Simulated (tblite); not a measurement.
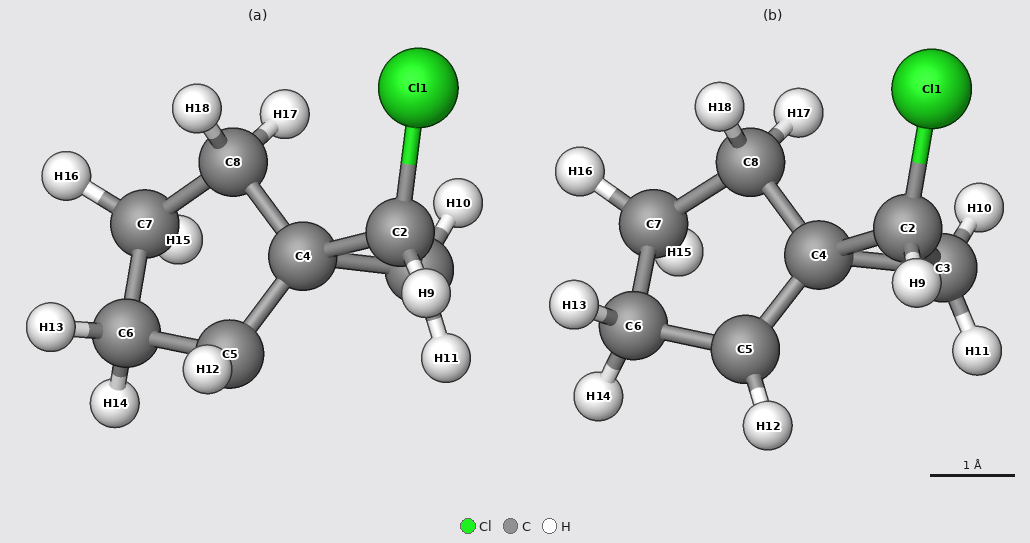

The structure of C₇H₁₀Cl (multiplicity 2) before (left) and after (right) a relaxation, at one scale.

Style: ball-and-stick. Shown from a free direction.

Computed with GFN2-xTB geometry optimisation, gas phase (tblite 0.8.0). 

Question: What changed between the two?

Answer: The atom that moves furthest after the best rigid fit is H12 (1.12 Å). By element the largest moves are H 1.12 Å, C 0.19 Å, Cl 0.12 Å. Among the contacts that change: C2–C3 1.530 → 1.489 Å, C4–C5 1.482 → 1.442 Å, C5–C6 1.522 → 1.482 Å, C3–H10 1.115 → 1.079 Å. Among the angles between lasting bonds that change: C6–C5–H12 111.5° → 124.3°, C4–C5–H12 114.3° → 124.3°, Cl1–C2–H9 118.6° → 111.2°. After 91 geometry steps the energy has fallen by 0.741 eV. Cost: 0.69 s on 1 thread of Arm Neoverse V1, with other jobs on the host.
